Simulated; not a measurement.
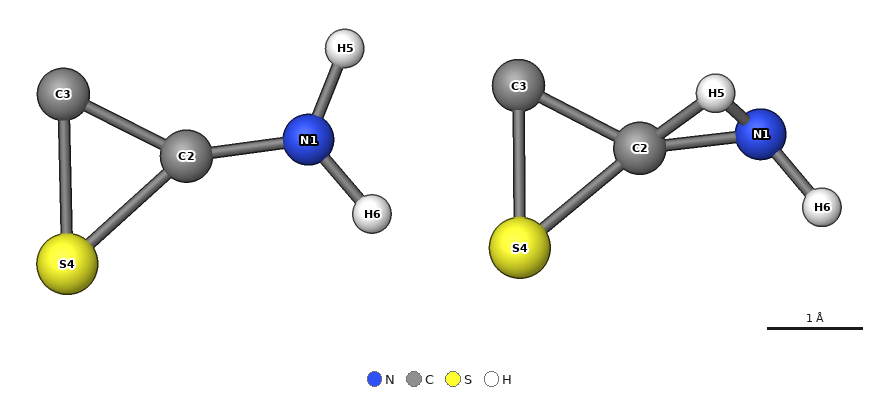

Two geometries of C$_{2}$H$_{2}$NS (charge +1), drawn at one scale. One is the start of a relaxation, the other its converged end. A ball-and-stick model, seen face on.

Computed with RKS PBE-D4/def2-SVP. Settings: force threshold 0.03 eV/Å; at most 250 steps.

**Which geometry has the lower energy?**

The left one is the relaxed one. The largest move after the best rigid fit is that of H5, 0.89 Å. By element the largest moves are H 0.89 Å, S 0.31 Å, N 0.24 Å, C 0.24 Å. Near-neighbour distances that change, for instance: C2–H5 1.060 → 2.015 Å, N1–H5 0.784 → 1.033 Å, C3–S4 1.744 → 1.786 Å, C2–S4 1.660 → 1.692 Å. Bonds break: C2–H5 (1.06 → 2.01 Å). Among the angles between lasting bonds that change: C2–N1–H5 55.7° → 119.4°, H5–N1–H6 136.1° → 117.8°. After 9 geometry steps the energy has fallen by 683.9 kJ/mol. Largest force component: 21 eV/Å at the start, 0.023 eV/Å at the end. The run took 12 s on 2 threads of Arm Neoverse V1, on a shared host.
